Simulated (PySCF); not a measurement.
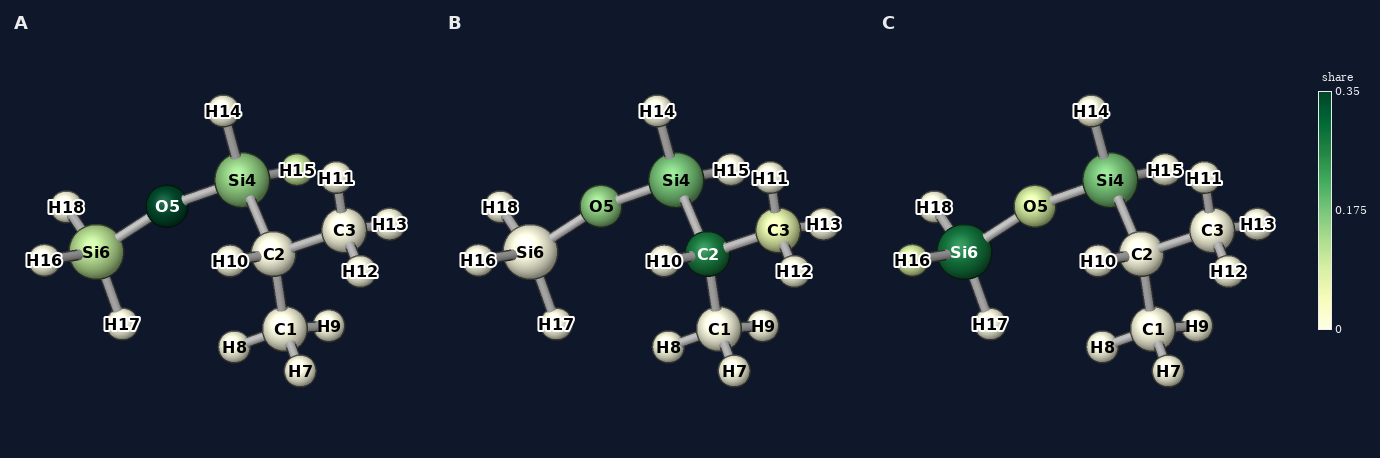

Each panel colours the atoms by their Löwdin share in one orbital (up to four of the largest shares; other atoms are shown as zero). The computed structure is the end point of a GFN2-xTB optimisation. No frequency run is at hand to confirm it as a minimum. Computed with CAM-B3LYP/def2-SVPD (PySCF 2.14.0).

**The panels show the HOMO−1, HOMO, LUMO, in some order. Which is which?**

A: HOMO−1, −9.81 eV; O5 0.34, Si4 0.15, Si6 0.12, H15 0.10
B: HOMO, −9.16 eV; C2 0.28, Si4 0.17, O5 0.15, C3 0.07
C: LUMO, 0.94 eV; Si6 0.28, Si4 0.17, O5 0.09, H16 0.08

The geometry is semi-empirical. Around Si such bond lengths and angles can be off by a tenth of an ångström or more and by several degrees, and values that hang on the shape move with them.

Time and hardware: the TDDFT CAM-B3LYP/def2-SVPD run behind this (18 atoms in its input) took 62 s on one thread of Arm Neoverse V1, with a peak memory of 1 GiB. The host was shared, so the time is rough.
